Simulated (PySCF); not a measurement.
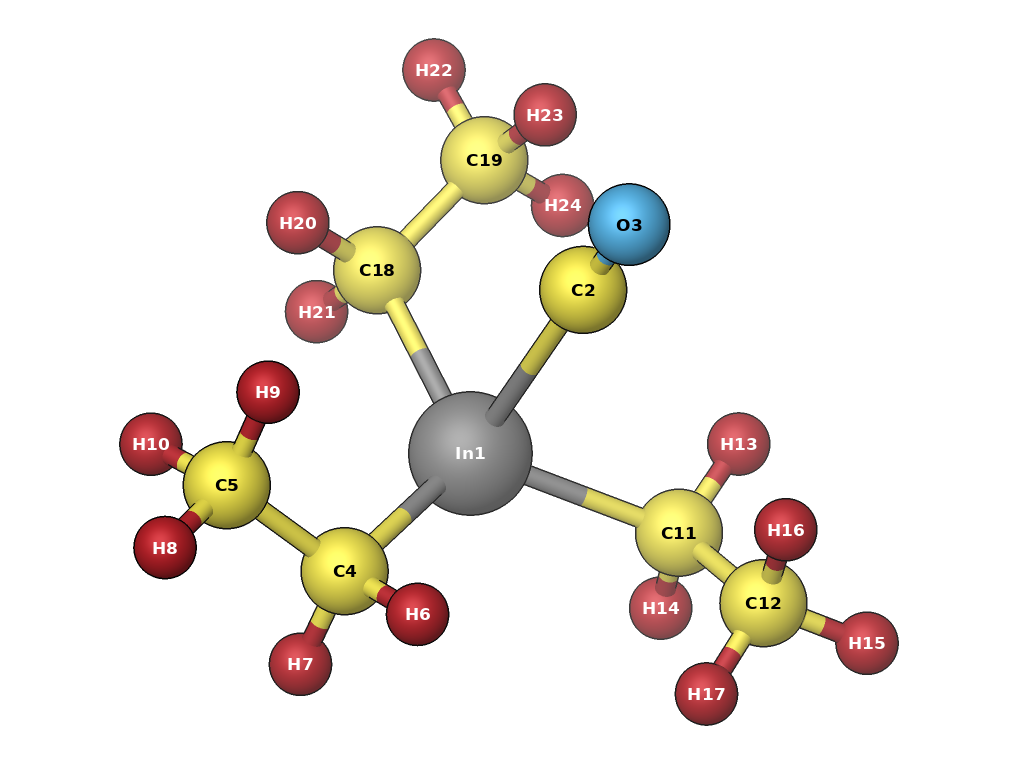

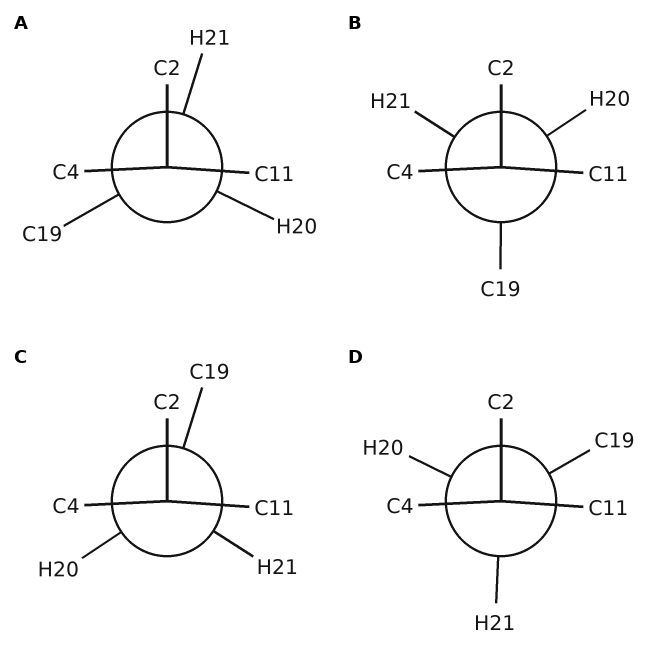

Distant atoms are faded towards the background colour. Bonds that would overlap in a projection are set slightly apart. Computed geometry: PBE0-D3(BJ)/def2-SVP optimisation. No frequency run is at hand to confirm it as a minimum.

Q: Which Newman projection shows the view along In1–C18, with In1 in front?

A: D. The torsion angle C4–In1–C18–C19 is 153°, antiperiplanar (anti).

The PBE0-D3(BJ)/def2-SVP geometry optimisation behind this (24 atoms in its input) took 23 min of wall time on one thread of AMD EPYC, with a peak memory of 1 GiB. The host was shared, so the time is rough.
